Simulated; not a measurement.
Run report: ZrPbO3, single-point calculation

The run: single-point calculation of ZrPbO3 (5 atoms in the cell). Method and program: DFT PBEsol, scalar-relativistic, plane waves, PAW, no spin polarisation.

Figures and captions count atoms from 1; the log counts them from 0 in places.

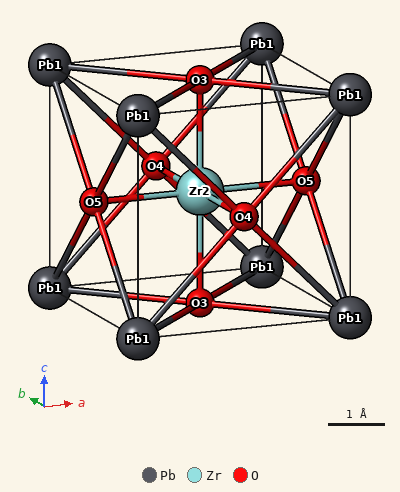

**Figure 1.** The structure as given in the input (ball-and-stick view of the cell of the calculation, seen slightly off an axis; atoms are numbered from 1 in the order of the input).

## Input file
```yaml
crystal:
  lattice:
    - [4.1416923713, 0.0, 0.0]
    - [0.0, 4.1416923713, 0.0]
    - [0.0, 0.0, 4.1416923713]
  atoms:
    - { symbol: Pb, position: [0.0, 0.0, 0.0] }
    - { symbol: Zr, position: [0.5, 0.5, 0.5] }
    - { symbol: O, position: [0.5, 0.5, 0.0] }
    - { symbol: O, position: [0.5, 0.0, 0.5] }
    - { symbol: O, position: [0.0, 0.5, 0.5] }
basis:
  ecutwfc: 420
kpoints:
  mp_grid: { grid: [4, 4, 4] }
hamiltonian:
  xc: pbesol
scf:
  occupations: { method: gaussian, width: 0.05 }
output:
  forces: true
  stress: true
  eigenvalues: true
```

Machine: 2 threads of Arm Neoverse V2, 24 GiB of memory available, shared host.

Launch command:
```bash
dft run input.yaml --threads 2 --pin off --max-ram 6144MiB --backend cpu --events-out ev --progress --plain --runs-dir out
```

## The program's output
```
Engine: dft, aarch64-unknown-linux-gnu
Pseudopotentials: kind: paw
Pseudopotential: Pb, paw, valence charge 14, recommended cutoff 420 eV (normal), Pb.paw
Pseudopotential: Zr, paw, valence charge 12, recommended cutoff 420 eV (normal), Zr.paw
Pseudopotential: O, paw, valence charge 6, recommended cutoff 420 eV (normal), O.paw
Functional definition: PBEsol
  exchange = pbesol_x
  correlation = pbesol_c
Crystal: 5 atoms, lattice volume = 71.045 Å³
Basis set: ecut = 420 eV, 1357 PW (Γ), exchange–correlation on 60×60×60 points (8 copies of the dense FFT grid, shifted against one another)
Bands: 27, of which v1, the nominal top of the filled ones, is band 22 counted from 1 (21 counted from 0)
Symmetry: 48 space group operations
Space group: Pm-3m (ITA 221), of the structure as read, at distance tolerance 4.1e-5 Å
k-points: 10 of 64
Non-local potential: Pb, projectors of the file, l = 0: 2, l = 1: 2, l = 2: 2, l = 3: 2
Non-local potential: Zr, projectors of the file, l = 0: 3, l = 1: 2, l = 2: 2, l = 3: 2
Non-local potential: O, projectors of the file, l = 0: 2, l = 1: 2, l = 2: 1
PAW form: soft (Blöchl's): semilocal exchange-correlation on the pseudo side does not see the compensation charge
PAW frozen core: Pb, regenerated for the run's functional, and the local potential with it (the file was generated under x = pbe(κ = 0.804, μ = 0.2195149727645171), c = pbe(β = 0.06672455060314922))
PAW frozen core: Zr, regenerated for the run's functional, and the local potential with it (the file was generated under x = pbe(κ = 0.804, μ = 0.2195149727645171), c = pbe(β = 0.06672455060314922))
PAW frozen core: O, regenerated for the run's functional, and the local potential with it (the file was generated under x = pbe(κ = 0.804, μ = 0.2195149727645171), c = pbe(β = 0.06672455060314922))
PAW one-centre angular grid: Pb, 590 points (default); XC on 64 Gauss nodes
PAW one-centre angular grid: Zr, 590 points (default); XC on 64 Gauss nodes
PAW one-centre angular grid: O, 110 points (default); XC on 64 Gauss nodes
Initial density: superposition of atomic densities (neutral atoms: chi_scale 0, normalization atom), corrected by the library's trained network
Initial wavefunctions: pseudopotential atomic-orbital guess
Functional: x = pbesol(κ = 0.804, μ = 0.12345679012345678), c = pbesol(β = 0.046)
SCF iter   1: F=—  HF=-17570.838834 eV  |F-HF|=—  |Δ(HF+E_count)|=         —  Δρ=1.68e-2  dr2=1.77e-1  ethr=1.77e-3  ⟨swp⟩=6.2  Hψ=1269  notcnv=0
preconditioner: auto → Resta (q_TF=auto, 2.519 Å⁻¹)  ε∞=4.3  [insulator: Δε(μ)=2.119 eV  Ē_g=15.641 eV  σ=0.050 eV  W_gap=1.00  n_scr=18 (ndim 8)  ℏωp=28.6 eV  f_vac=0.000  D(μ)=0.00/eV (n_scr^D=0)  ε∞_Penn≈4.3]
SCF iter   2: F=—  HF=-17570.801098 eV  |F-HF|=—  |Δ(HF+E_count)|=   3.77e-2  Δρ=4.18e-3  dr2=1.39e-2  ethr=4.02e-4  ⟨swp⟩=2.1  Hψ=421  notcnv=0  defer=9
SCF iter   3: F=—  HF=-17570.798142 eV  |F-HF|=—  |Δ(HF+E_count)|=   2.96e-3  Δρ=1.01e-3  dr2=5.44e-4  ethr=3.15e-5  ⟨swp⟩=2.0  Hψ=351  notcnv=0
automatic band count: iteration 3 solves 26 bands in place of 27: the levels show a gap, and the empty bands left out lie too high to hold charge; the band table lists the bands solved (type scf.n_extra_bands for more)
SCF iter   4: F=—  HF=-17570.798056 eV  |F-HF|=—  |Δ(HF+E_count)|=   8.63e-5  Δρ=1.07e-4  dr2=4.93e-6  ethr=1.24e-6  ⟨swp⟩=2.1  Hψ=371  notcnv=0
SCF iter   5: F=—  HF=-17570.798062 eV  |F-HF|=—  |Δ(HF+E_count)|=   6.65e-6  Δρ=2.23e-5  dr2=3.39e-7  ethr=1.12e-8  ⟨swp⟩=2.0  Hψ=477  notcnv=0
SCF iter   6: F=-17570.798062 eV  HF=-17570.798062 eV  |F-HF|=8.32e-9  |Δ(HF+E_count)|=   3.48e-8  Δρ=4.86e-6  dr2=1.52e-8  ethr=2.27e-10  ⟨swp⟩=6.2  Hψ=1112  notcnv=0
SCF 1 converged in 6 iterations: F = -17570.798062 eV  dr2 = 1.52e-8
  greatest PAW one-centre occupation: 0.996 electrons in one spin orbital (limit 2), on the Zr atom at site 1 (counted from 0), in its partial waves of l = 0
SCF converged after 6 iterations
Free energy (F): -17570.798062 eV
Harris-Foulkes:  -17570.798062 eV  (|F-HF|=8.32e-9)
Internal energy: -17570.798062 eV  (E = F + TS)
E sigma→0 (E₀):  -17570.798062 eV
Fermi energy:    10.777258 eV
--- Per-component energies (eV) ---
  E_band       = -120.852095
  E_kinetic    = 1145.811400
  E_local      = -2488.599694  (includes V_loc(G=0)·N_el)
  E_nonlocal   = 573.887062
  E_hartree    = 884.931069
  E_xc         = -600.735392
  E_vxc        = -606.741352  (∫ρ·V_xc dr)
  E_paw        = -13607.214686  (= ΣΔE_a)
  E_vpaw       = -515.079472  (= ΣTr[D̂ρ^β])
  E_aug_tail   = 0.007513  (compensation charges beyond the density's cutoff)
  E_ewald      = -3479.219035
  E_core_change = 0.333701  (= ΣΔE_core)
  E_smearing   = -0.000000  (= −TS)
  E_closure    = -0.000000  (closes the sum)
  Σ components = -17570.798062   (vs F -17570.798062, Δ=0.00e0)
--- Forces (eV/Å), atoms counted from 1 ---
  atom   1  Pb     0.00000000    -0.00000000    -0.00000000
  atom   2  Zr     0.00000000    -0.00000000    -0.00000000
  atom   3  O     -0.00000000    -0.00000000    -0.00000000
  atom   4  O     -0.00000000    -0.00000000     0.00000000
  atom   5  O      0.00000000    -0.00000000     0.00000000
  max |Σ_I F_I| component: 3.19e-29 eV/Å
--- Stress (GPa, compression-positive) ---
        0.005954       0.000000      -0.000000
        0.000000       0.005954       0.000000
        0.000000      -0.000000       0.005954
  P = ⅓ Tr σ = 0.0060 GPa (0.060 kbar)
--- Band table (eV; the first three rows and the last of 10) ---
  k-point 0: bands = ["-37.1347", "-15.3800", "-15.3800", "-15.3800", "-7.1250", "-6.7111", "-6.7111", "-6.0332", "-6.0332", "-6.0332", "-5.8670", "-5.8670", "3.4049", "7.0560", "7.0560", "7.0560", "8.5759", "8.5759", "8.5759", "9.2236", "9.2236", "9.2236", "13.2960", "13.2960", "13.2960", "16.0895"]
  k-point 1: bands = ["-37.1328", "-15.5336", "-15.3763", "-15.3763", "-6.9390", "-6.6245", "-6.3785", "-6.0433", "-6.0433", "-6.0322", "-5.9587", "-5.7449", "2.9453", "6.9233", "7.0839", "7.0839", "8.2453", "8.2453", "8.4481", "8.5747", "9.1700", "9.1700", "13.3185", "13.8241", "14.2703", "14.2703"]
  k-point 2: bands = ["-37.1309", "-15.6771", "-15.3726", "-15.3726", "-6.8319", "-6.5025", "-6.1493", "-6.0857", "-6.0532", "-6.0532", "-6.0311", "-5.3861", "2.5834", "5.7183", "7.0370", "7.0370", "8.0560", "8.0560", "8.3280", "9.1796", "9.1796", "9.5883", "11.9421", "13.3414", "14.7066", "14.7066"]
  k-point 9: bands = ["-37.1233", "-15.6571", "-15.6571", "-15.6571", "-6.2748", "-6.2748", "-6.2748", "-6.0019", "-6.0019", "-5.1625", "-5.1625", "-5.1625", "3.6675", "4.9812", "4.9812", "4.9812", "5.6917", "5.6917", "6.0664", "9.5868", "9.5868", "9.5868", "15.2910", "15.2910", "15.2910", "16.8863"]
```

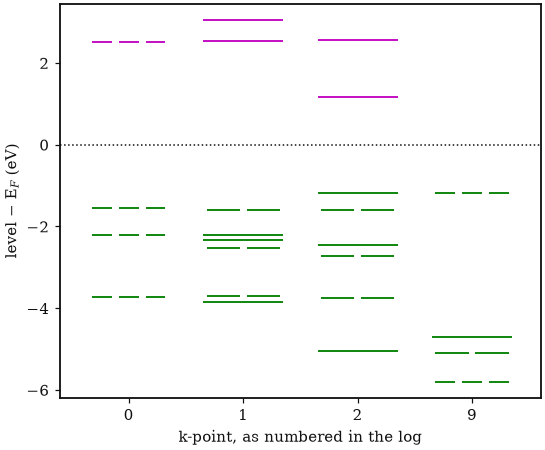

**Figure 2.** Kohn–Sham levels near the Fermi level (dotted) at the few k-points that the log prints; levels within 0.02 eV of each other stand side by side. Among these points the highest filled and lowest empty levels are 2.35 eV apart; the gap on the full mesh, 2.33 eV, has an edge at a point that isn't printed.

## Key numbers

```csv
quantity,value
outcome,converged
space group (tolerance 0.01 Å),Pm-3m (221)
electrons treated,44
free energy,−17570.7981 eV
Fermi energy,10.777 eV
gap on the k-point mesh,2.33 eV
pressure,0.01 GPa
largest force (length of the vector),under 0.001 eV/Å
wall time,0.83 s (CPU time 1.5 s)
peak memory,0.33 GiB
```

## Remarks

Spin–orbit coupling is left out, which matters for Pb.
